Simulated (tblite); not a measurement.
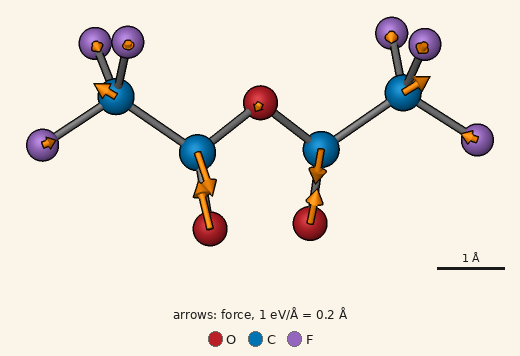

Starting geometry of C₄O₃F₆ with the computed forces as orange arrows. A ball-and-stick model, seen at a tilt.

Method: GFN2-xTB geometry optimisation, gas phase (tblite). 

Is this structure relaxed? If not, where do the atoms go?

Answer. It isn't relaxed: the largest force vector, on an O atom, is 4.01 eV/Å. The final displacements have little in common with the starting forces (cosine between the two patterns 0.14). Over 54 geometry steps the energy falls by 42.7 kJ/mol. An O atom moves most after the best rigid fit: 0.76 Å. Largest moves by element: O 0.76 Å, F 0.40 Å, C 0.31 Å. Among the contacts that change: C–O 1.232 → 1.178 Å, C–C 1.521 → 1.562 Å, C–F 1.366 → 1.333 Å, C–O 1.375 → 1.366 Å. Among the angles between lasting bonds that change: C–O–C 115.4° → 122.3°, O–C–O 123.7° → 127.7°, C–C–F 114.0° → 110.8°. Among other motions, groups turn about C–O by about 25°, C–O by about 20°, C–C by about 20°.

The GFN2-xTB geometry optimisation behind this (13 atoms in its input) took 0.36 s of wall time on 2 threads of Intel Xeon Platinum 8488C, with a peak memory of 0.18 GiB. The host was shared with other jobs, which can slow a run.
